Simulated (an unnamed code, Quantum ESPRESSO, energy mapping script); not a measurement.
# Spin model of FeI2 in a distorted CdI2 structure from collinear orders

Aim: the exchange couplings of FeI2 in a distorted CdI2 structure from the energies of a few collinear orders, and the ordering temperature that they give.

Program: Quantum ESPRESSO 7.5. Level of theory: LDA with U = 2.25 eV on Fe d, ortho-atomic projectors; plane waves, U on orthogonalised atomic orbitals unless named otherwise, collinear spin, no spin–orbit coupling. Results are calculated unless marked as measured.

## (1) Starting point

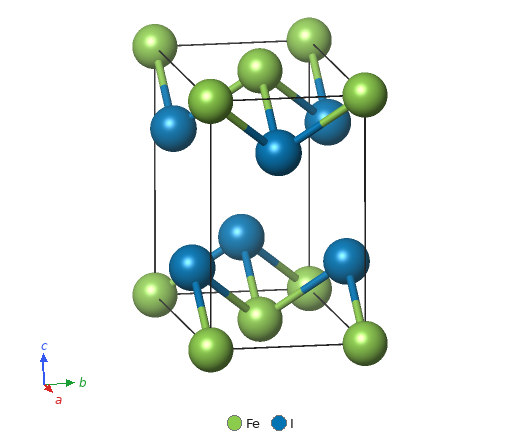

The starting structure, seen slightly off an axis (iron green, iodine blue). This picture shows the conventional cell, with its axes. Some periodic images of atoms are drawn too.

This cell was built for the study (CdI2 prototype, lattice guessed from radii), not taken from an experiment; the compound need not form in this structure.

The cell was relaxed beforehand in the unnamed code under LDA with U = 4.27 eV on Fe d, ortho-atomic projectors, D3(BJ) dispersion, from parallel moments.

The U corrects the self-interaction that lets semilocal functionals spread d and f electrons too far. Its value here is typed, not computed. These runs use Quantum ESPRESSO.

## (2) Which atoms carry moments

One run in the crystal's own cell, under PBE with U = 3.38 eV on Fe d, ortho-atomic projectors, Quantum ESPRESSO with GBRV potentials, shows which elements keep a moment. Transition or f elements with 0.3 μB or more enter the spin model; moments induced on other atoms do not.

pw.in reads:

```
&control
  calculation = 'scf'
  prefix = 'pw'
  outdir = './tmp/'
  pseudo_dir = './pseudo/'
  verbosity = 'low'
/
&system
  ibrav = 0
  nat = 3
  ntyp = 2
  ecutwfc = 45
  ecutrho = 360
  nbnd = 26
  occupations = 'smearing'
  smearing = 'fd'
  degauss = 0.00367493
  nspin = 2
  starting_magnetization(1) = 0.2500
/
&electrons
  conv_thr = 7.5e-09
  electron_maxstep = 120
  mixing_beta = 0.3
  mixing_mode = 'plain'
/
ATOMIC_SPECIES
  Fe 55.8450 Fe.upf
  I 126.9045 I.upf
CELL_PARAMETERS angstrom
  3.98314824 0.02945387 -0.00636538
  -1.96606632 3.40532675 0.00000000
  -0.01050292 -0.00606386 6.32656168
ATOMIC_POSITIONS crystal
  Fe 0.00000000 0.00000000 0.00000000
  I 0.33356798 0.66678399 0.25682316
  I 0.66643202 0.33321601 0.74317684
K_POINTS automatic
  6 6 4 0 0 0
HUBBARD {ortho-atomic}
U Fe-3d 3.38
```

On the command line:

```
$ OMP_NUM_THREADS=1 mpirun -n 8 pw.x -nk 8 -in pw.in > pw.out
```

Output:

```text
Program PWSCF v.7.5 starts
[...]
unit-cell volume          =     581.5650 (a.u.)^3
     number of atoms/cell      =            3
[...]
number of electrons       =        30.00
     number of Kohn-Sham states=           26
     kinetic-energy cutoff     =      45.0000  Ry
     charge density cutoff     =     360.0000  Ry
     scf convergence threshold =      7.5E-09
[...]
Exchange-correlation= SLA  PW   PBE  PBE
[...]
Hubbard projectors: ortho-atomic
     Hubbard parameters of DFT+U (Dudarev formulation) in eV:
[...]
atomic species   magnetization
[...]
4 Sym. Ops., with inversion, found
[...]
number of k points=    47  Fermi-Dirac smearing, width (Ry)=  0.0037
[...]
Number of occupied Hubbard levels =    5.0000
     Atomic wfc used for Hubbard projectors are orthogonalized
[...]
iteration #  1     ecut=    45.00 Ry     beta= 0.30
[...]
Number of occupied Hubbard levels =    6.1679
[...]
total energy              =    -381.49856917 Ry
     estimated scf accuracy    <       0.18709503 Ry
     total magnetization       =     4.00 Bohr mag/cell
     absolute magnetization    =     4.03 Bohr mag/cell
     iteration #  2     ecut=    45.00 Ry     beta= 0.30
[...]
total energy              =    -381.52984494 Ry
     estimated scf accuracy    <       0.02816140 Ry
     total magnetization       =     4.00 Bohr mag/cell
     absolute magnetization    =     4.01 Bohr mag/cell
     iteration #  3     ecut=    45.00 Ry     beta= 0.30
[...]
total energy              =    -381.53678794 Ry
     estimated scf accuracy    <       0.01654413 Ry
     total magnetization       =     4.00 Bohr mag/cell
     absolute magnetization    =     4.02 Bohr mag/cell
[...]
total energy              =    -381.55224113 Ry
[...]
iteration # 23     ecut=    45.00 Ry     beta= 0.30
[...]
total energy              =    -381.55223849 Ry
     estimated scf accuracy    <       0.00000001 Ry
     total magnetization       =     4.00 Bohr mag/cell
     absolute magnetization    =     4.03 Bohr mag/cell
     iteration # 24     ecut=    45.00 Ry     beta= 0.30
[...]
Magnetic moment per site  (integrated on atomic sphere of radius R)
     atom   1 (R=0.290)  charge= 14.6045  magn=  3.5588
     atom   2 (R=0.290)  charge=  4.3410  magn=  0.1255
[...]
k = 0.0046-0.5822 0.1569 (  2967 PWs)   bands (ev):
[...]
k = 0.0038-0.5827-0.3154 (  2960 PWs)   bands (ev):
[...]
k = 0.1660 0.0958 0.0004 (  2948 PWs)   bands (ev):
[...]
k = 0.1655 0.0955-0.3144 (  2958 PWs)   bands (ev):
[...]
k = 0.1657 0.0957-0.1570 (  2947 PWs)   bands (ev):
[...]
[... cut ...]
[...]
k =-0.0029 0.3882 0.0004 (  2969 PWs)   bands (ev):
[...]
k =-0.0026 0.3884 0.1578 (  2966 PWs)   bands (ev):
[...]
k =-0.0034 0.3880-0.3144 (  2957 PWs)   bands (ev):
[...]
k =-0.0031 0.3881-0.1570 (  2959 PWs)   bands (ev):
[...]
k = 0.0043-0.5824-0.0006 (  3002 PWs)   bands (ev):
[...]
k = 0.0046-0.5822 0.1569 (  2967 PWs)   bands (ev):
[...]
k = 0.1655 0.0955-0.3144 (  2958 PWs)   bands (ev):
[...]
k = 0.1705-0.4864 0.1572 (  2974 PWs)   bands (ev):
[...]
k = 0.1700-0.4867-0.1576 (  2970 PWs)   bands (ev):
[...]
k = 0.1688-0.2924 0.0000 (  2960 PWs)   bands (ev):
[...]
k = 0.1691-0.2923 0.1574 (  2956 PWs)   bands (ev):
[...]
k = 0.1683-0.2927-0.3148 (  2974 PWs)   bands (ev):
[...]
k = 0.3302 0.3856-0.1565 (  2963 PWs)   bands (ev):
[...]
k = 0.3291 0.5799 0.0011 (  2966 PWs)   bands (ev):
[...]
k = 0.3293 0.5800 0.1585 (  2972 PWs)   bands (ev):
[...]
k = 0.3286 0.5796-0.3137 (  2970 PWs)   bands (ev):
[...]
k =-0.4979-0.2875-0.0011 (  2974 PWs)   bands (ev):
[...]
k =-0.4976-0.2873 0.1563 (  2971 PWs)   bands (ev):
[...]
18.8052  19.0875
          k =-0.4984-0.2877-0.3159 (  2952 PWs)   bands (ev):
[...]
4.5256   4.6207   4.9503   4.9799   6.5829   7.2787   8.9428   9.0675
     9.5615  10.2978  11.2684  12.1967  13.6055  14.9769  16.6116  17.4408
    17.8511  19.0274
     the Fermi energy is     6.9644 ev
!    total energy              =    -381.55224156 Ry
     estimated scf accuracy    <          7.5E-09 Ry
     smearing contrib. (-TS)   =      -0.00188377 Ry
     internal energy E=F+TS    =    -381.55035779 Ry
     The total energy is F=E-TS. E is the sum of the following terms:
     one-electron contribution =    -240.35846859 Ry
     hartree contribution      =     130.61760748 Ry
     xc contribution           =    -126.16920218 Ry
     ewald contribution        =    -145.73756641 Ry
     Hubbard energy            =       0.09727190 Ry
     total magnetization       =     4.00 Bohr mag/cell
     absolute magnetization    =     4.03 Bohr mag/cell
     convergence has been achieved in  24 iterations
=------------------------------------------------------------------------------=
   JOB DONE.
=------------------------------------------------------------------------------=
```

The job ended after 33 s (8 MPI ranks of Arm Neoverse V2, shared host; peak memory 1.1 GiB).

Spin moment in the sphere by atom:

| atom | spin moment in the sphere (μB) |
| --- | --- |
| Fe1 | 3.56 |
| I2 | 0.13 |
| I3 | 0.13 |

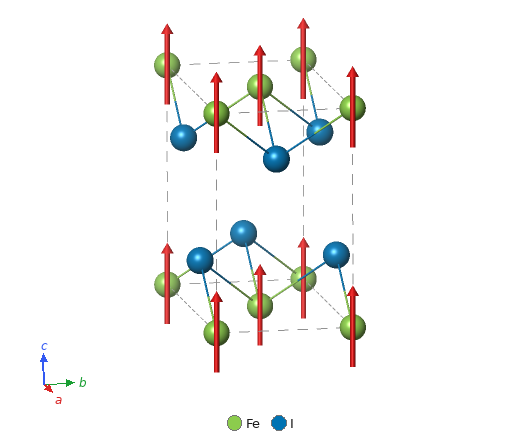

Spin moment in the sphere as arrows, the longest 3.56 μB. Up and down stand for the sign. Arrows give size and sign along the axis of quantisation, drawn up and down the page. Some periodic images of atoms are drawn too.

The run ends ferromagnetic; Fe carries the moments.

## (3) Parallel start in cell A (6 atoms)

The parallel order is the zero of energy for this cell and mesh.

The potential files are GBRV's for LDA; pw.x takes the functional from them.

pw.in reads:

```
&control
  calculation = 'scf'
  prefix = 'pw'
  outdir = './tmp/'
  pseudo_dir = './pseudo/'
  verbosity = 'low'
/
&system
  ibrav = 0
  nat = 6
  ntyp = 2
  ecutwfc = 45
  ecutrho = 360
  nbnd = 47
  occupations = 'smearing'
  smearing = 'fd'
  degauss = 0.00367493
  nspin = 2
  starting_magnetization(1) = 0.2500
/
&electrons
  conv_thr = 1.5e-08
  electron_maxstep = 120
  mixing_beta = 0.3
  mixing_mode = 'plain'
/
ATOMIC_SPECIES
  Fe 55.8450 Fe.upf
  I 126.9045 I.upf
CELL_PARAMETERS angstrom
  3.98314824 0.02945387 -0.00636538
  0.01050292 0.00606386 -6.32656168
  0.05101560 6.84010738 -0.00636538
ATOMIC_POSITIONS crystal
  Fe 0.00000000 0.00000000 0.00000000
  Fe 0.50000000 0.00000000 0.50000000
  I 0.00017598 0.74317684 0.33339199
  I 0.50017598 0.74317684 0.83339199
  I 0.49982402 0.25682316 0.16660801
  I 0.99982402 0.25682316 0.66660801
K_POINTS automatic
  8 5 5 0 0 0
HUBBARD {ortho-atomic}
U Fe-3d 2.25
```

Output:

```text
[banner, memory and clock lines left out]
Program PWSCF v.7.5 starts
[...]
unit-cell volume          =    1163.1300 (a.u.)^3
     number of atoms/cell      =            6
[...]
number of electrons       =        60.00
     number of Kohn-Sham states=           47
     kinetic-energy cutoff     =      45.0000  Ry
     charge density cutoff     =     360.0000  Ry
     scf convergence threshold =      1.5E-08
[...]
Exchange-correlation= SLA  PZ   NOGX NOGC
[...]
Hubbard projectors: ortho-atomic
     Hubbard parameters of DFT+U (Dudarev formulation) in eV:
[...]
atomic species   magnetization
[...]
2 Sym. Ops., with inversion, found
[...]
number of k points=   101  Fermi-Dirac smearing, width (Ry)=  0.0037
[...]
Number of occupied Hubbard levels =   10.0000
     Atomic wfc used for Hubbard projectors are orthogonalized
[...]
iteration #  1     ecut=    45.00 Ry     beta= 0.30
[...]
Number of occupied Hubbard levels =   12.6534
[...]
total energy              =    -759.13391457 Ry
     estimated scf accuracy    <       0.43555747 Ry
     total magnetization       =     8.00 Bohr mag/cell
     absolute magnetization    =     8.02 Bohr mag/cell
     iteration #  2     ecut=    45.00 Ry     beta= 0.30
[...]
total energy              =    -759.19629924 Ry
     estimated scf accuracy    <       0.03786803 Ry
     total magnetization       =     8.00 Bohr mag/cell
     absolute magnetization    =     8.02 Bohr mag/cell
     iteration #  3     ecut=    45.00 Ry     beta= 0.30
[...]
total energy              =    -759.20125535 Ry
     estimated scf accuracy    <       0.01796627 Ry
     total magnetization       =     8.00 Bohr mag/cell
     absolute magnetization    =     8.02 Bohr mag/cell
     iteration #  4     ecut=    45.00 Ry     beta= 0.30
[...]
total energy              =    -759.20463417 Ry
     estimated scf accuracy    <       0.01338614 Ry
     total magnetization       =     8.00 Bohr mag/cell
     absolute magnetization    =     8.03 Bohr mag/cell
     iteration #  5     ecut=    45.00 Ry     beta= 0.30
[...]
total energy              =    -759.20271672 Ry
     estimated scf accuracy    <       0.25028747 Ry
     total magnetization       =     8.00 Bohr mag/cell
     absolute magnetization    =     8.03 Bohr mag/cell
     iteration #  6     ecut=    45.00 Ry     beta= 0.30
[...]
total energy              =    -759.21029898 Ry
     estimated scf accuracy    <       0.00643692 Ry
     total magnetization       =     8.00 Bohr mag/cell
     absolute magnetization    =     8.03 Bohr mag/cell
     iteration #  7     ecut=    45.00 Ry     beta= 0.30
[...]
total energy              =    -759.21260226 Ry
     estimated scf accuracy    <       0.00170782 Ry
     total magnetization       =     8.00 Bohr mag/cell
     absolute magnetization    =     8.03 Bohr mag/cell
     iteration #  8     ecut=    45.00 Ry     beta= 0.30
[...]
total energy              =    -759.21158641 Ry
     estimated scf accuracy    <       0.00210969 Ry
     total magnetization       =     8.00 Bohr mag/cell
     absolute magnetization    =     8.03 Bohr mag/cell
     iteration #  9     ecut=    45.00 Ry     beta= 0.30
[...]
total energy              =    -759.21231113 Ry
     estimated scf accuracy    <       0.00129051 Ry
     total magnetization       =     8.00 Bohr mag/cell
     absolute magnetization    =     8.03 Bohr mag/cell
     iteration # 10     ecut=    45.00 Ry     beta= 0.30
[...]
total energy              =    -759.21242856 Ry
     estimated scf accuracy    <       0.00055767 Ry
     total magnetization       =     8.00 Bohr mag/cell
     absolute magnetization    =     8.03 Bohr mag/cell
[...]
total energy              =    -759.21249678 Ry
[...]
iteration # 44     ecut=    45.00 Ry     beta= 0.30
[...]
total energy              =    -759.21249679 Ry
     estimated scf accuracy    <       0.00000004 Ry
     total magnetization       =     8.00 Bohr mag/cell
     absolute magnetization    =     8.03 Bohr mag/cell
     iteration # 45     ecut=    45.00 Ry     beta= 0.30
[...]
total energy              =    -759.21249677 Ry
     estimated scf accuracy    <       0.00000004 Ry
     total magnetization       =     8.00 Bohr mag/cell
     absolute magnetization    =     8.03 Bohr mag/cell
     iteration # 46     ecut=    45.00 Ry     beta= 0.30
[...]
total energy              =    -759.21249677 Ry
     estimated scf accuracy    <       0.00000003 Ry
     total magnetization       =     8.00 Bohr mag/cell
     absolute magnetization    =     8.03 Bohr mag/cell
     iteration # 47     ecut=    45.00 Ry     beta= 0.30
[...]
total energy              =    -759.21249677 Ry
     estimated scf accuracy    <       0.00000004 Ry
     total magnetization       =     8.00 Bohr mag/cell
     absolute magnetization    =     8.03 Bohr mag/cell
     iteration # 48     ecut=    45.00 Ry     beta= 0.30
[...]
Magnetic moment per site  (integrated on atomic sphere of radius R)
     atom   1 (R=0.290)  charge= 14.6387  magn=  3.4930
     atom   2 (R=0.290)  charge= 14.6385  magn=  3.4929
     atom   3 (R=0.290)  charge=  4.3313  magn=  0.1433
     atom   4 (R=0.290)  charge=  4.3310  magn=  0.1433
     atom   5 (R=0.290)  charge=  4.3310  magn=  0.1433
     atom   6 (R=0.290)  charge=  4.3313  magn=  0.1433
     End of self-consistent calculation
     =================== HUBBARD OCCUPATIONS ===================
     ------------------------ ATOM    1 ------------------------
     Tr[ns(  1)] (up, down, total) =   4.93331  1.39141  6.32472
     Atomic magnetic moment for atom   1 =   3.54190
     SPIN  1
     eigenvalues:
       0.984  0.984  0.986  0.989  0.989
     eigenvectors (columns):
       0.005  0.010 -1.000 -0.001 -0.011
      -0.449 -0.256  0.004 -0.445 -0.731
      -0.261  0.442  0.007  0.736 -0.442
       0.429 -0.744 -0.003  0.437 -0.269
       0.739  0.432  0.013 -0.264 -0.444
     occupation matrix ns (before diag.):
       0.986  0.000  0.000  0.000 -0.000
       0.000  0.988  0.000  0.000  0.002
       0.000  0.000  0.988  0.002  0.000
       0.000  0.000  0.002  0.986 -0.000
[...]
SPIN  2
     eigenvalues:
[...]
eigenvectors (columns):
[...]
occupation matrix ns (before diag.):
[...]
------------------------ ATOM    2 ------------------------
     Tr[ns(  2)] (up, down, total) =   4.93331  1.39151  6.32482
     Atomic magnetic moment for atom   2 =   3.54180
     SPIN  1
     eigenvalues:
[...]
eigenvectors (columns):
[...]
occupation matrix ns (before diag.):
[...]
SPIN  2
     eigenvalues:
[...]
eigenvectors (columns):
[...]
occupation matrix ns (before diag.):
       0.059  0.003  0.005 -0.004 -0.001
       0.003  0.397  0.000 -0.004 -0.161
       0.005  0.000  0.399 -0.156 -0.004
      -0.004 -0.004 -0.156  0.267 -0.001
      -0.001 -0.161 -0.004 -0.001  0.269
     Number of occupied Hubbard levels =   12.6495
     Number of k-points >= 100: set verbosity='high' to print the bands.
     the Fermi energy is     6.7525 ev
!    total energy              =    -759.21249681 Ry
     estimated scf accuracy    <          7.4E-09 Ry
     smearing contrib. (-TS)   =      -0.00311899 Ry
     internal energy E=F+TS    =    -759.20937782 Ry
     The total energy is F=E-TS. E is the sum of the following terms:
     one-electron contribution =    -481.59014739 Ry
     hartree contribution      =     261.27020979 Ry
     xc contribution           =    -247.56181647 Ry
     ewald contribution        =    -291.47513269 Ry
     Hubbard energy            =       0.14750894 Ry
     total magnetization       =     8.00 Bohr mag/cell
     absolute magnetization    =     8.03 Bohr mag/cell
     convergence has been achieved in  48 iterations
```

Run time: 8.4 min. Hardware: 8 MPI ranks; peak memory 2.5 GiB; 67 min of CPU time.

Spin moment in the sphere by atom:

| atom | spin moment in the sphere (μB) |
| --- | --- |
| Fe1 | 3.49 |
| Fe2 | 3.49 |
| I3 | 0.14 |
| I4 | 0.14 |
| I5 | 0.14 |
| I6 | 0.14 |

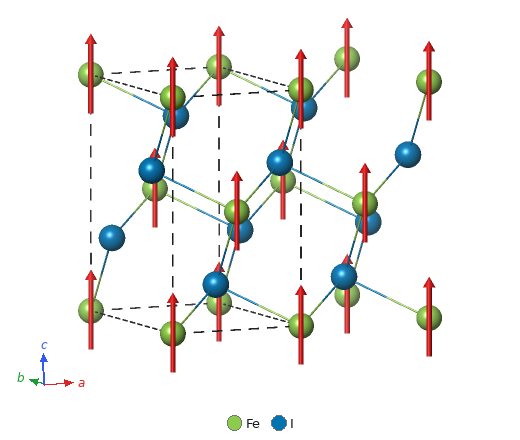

Spin moment in the sphere as arrows, the longest 3.49 μB. Up and down stand for the sign. Arrows give size and sign along the axis of quantisation, drawn up and down the page. 2×1×1 cells are drawn. Some periodic images of atoms are drawn too.

The run ends ferromagnetic.

## (4) Order 2: compensated +−, cell A of 6 atoms

Reversing part of the moments probes the couplings between the two sets.

Changes to pw.in since step 3:

```diff
@@ -10,6 +10,6 @@
   nat = 6
-  ntyp = 2
+  ntyp = 3
   ecutwfc = 45
   ecutrho = 360
-  nbnd = 47
+  nbnd = 42
   occupations = 'smearing'
@@ -19,2 +19,3 @@
   starting_magnetization(1) = 0.2500
+  starting_magnetization(2) = -0.2500
 /
@@ -27,3 +28,4 @@
 ATOMIC_SPECIES
-  Fe 55.8450 Fe.upf
+  Fe1 55.8450 Fe.upf
+  Fe2 55.8450 Fe.upf
   I 126.9045 I.upf
@@ -34,4 +36,4 @@
 ATOMIC_POSITIONS crystal
-  Fe 0.00000000 0.00000000 0.00000000
-  Fe 0.50000000 0.00000000 0.50000000
+  Fe1 0.00000000 0.00000000 0.00000000
+  Fe2 0.50000000 0.00000000 0.50000000
   I 0.00017598 0.74317684 0.33339199
@@ -43,2 +45,3 @@
 HUBBARD {ortho-atomic}
-U Fe-3d 2.25
+U Fe1-3d 2.25
+U Fe2-3d 2.25
```

Output:

```text
[banner, memory and clock lines left out]
Program PWSCF v.7.5 starts
[...]
unit-cell volume          =    1163.1300 (a.u.)^3
     number of atoms/cell      =            6
[...]
number of electrons       =        60.00
     number of Kohn-Sham states=           42
     kinetic-energy cutoff     =      45.0000  Ry
     charge density cutoff     =     360.0000  Ry
     scf convergence threshold =      1.5E-08
[...]
Exchange-correlation= SLA  PZ   NOGX NOGC
[...]
Hubbard projectors: ortho-atomic
     Hubbard parameters of DFT+U (Dudarev formulation) in eV:
[...]
atomic species   magnetization
[...]
2 Sym. Ops., with inversion, found
[...]
number of k points=   101  Fermi-Dirac smearing, width (Ry)=  0.0037
[...]
Number of occupied Hubbard levels =   10.0000
     Atomic wfc used for Hubbard projectors are orthogonalized
[...]
iteration #  1     ecut=    45.00 Ry     beta= 0.30
[...]
Number of occupied Hubbard levels =   12.7958
[...]
total energy              =    -759.11903238 Ry
     estimated scf accuracy    <       0.47227661 Ry
     total magnetization       =     0.00 Bohr mag/cell
     absolute magnetization    =     7.30 Bohr mag/cell
     iteration #  2     ecut=    45.00 Ry     beta= 0.30
[...]
total energy              =    -759.19107764 Ry
     estimated scf accuracy    <       0.06482327 Ry
     total magnetization       =    -0.00 Bohr mag/cell
     absolute magnetization    =     7.40 Bohr mag/cell
     iteration #  3     ecut=    45.00 Ry     beta= 0.30
[...]
total energy              =    -759.19972621 Ry
     estimated scf accuracy    <       0.04552557 Ry
     total magnetization       =     0.01 Bohr mag/cell
     absolute magnetization    =     7.22 Bohr mag/cell
[...]
iteration # 98     ecut=    45.00 Ry     beta= 0.30
[...]
iteration # 99     ecut=    45.00 Ry     beta= 0.30
[...]
iteration #100     ecut=    45.00 Ry     beta= 0.30
[...]
iteration #101     ecut=    45.00 Ry     beta= 0.30
[...]
iteration #102     ecut=    45.00 Ry     beta= 0.30
[...]
iteration #119     ecut=    45.00 Ry     beta= 0.30
[...]
total energy              =    -759.20951733 Ry
     estimated scf accuracy    <       0.00000212 Ry
     total magnetization       =     0.00 Bohr mag/cell
     absolute magnetization    =     7.33 Bohr mag/cell
     iteration #120     ecut=    45.00 Ry     beta= 0.30
[...]
total energy              =    -759.20951620 Ry
     estimated scf accuracy    <       0.00000313 Ry
     total magnetization       =     0.00 Bohr mag/cell
     absolute magnetization    =     7.33 Bohr mag/cell
     End of self-consistent calculation
     convergence NOT achieved after 120 iterations: stopping
```

It took 18 min on 8 MPI ranks; peak memory 2.4 GiB.

The run stopped without converging, so none of its numbers is a property of the system.

[end of part 1 of 2]

[Logs and program files are shortened in this print: banners, set-up blocks, solver, clock and traceback lines can be left out without a mark of their own.]

[Logs are printed without paths, hosts, clocks, repeated set-up lines and the standing remarks that a program may print on its own settings, such as how far it seeks lower states.]

[Hosts, paths, dates, database ids (printed as entryN), source tags and the programs' standing remarks are cut or masked in the printed files.]

[Where a cell is said to come from a database of computed structures, the database is the Materials Project.]
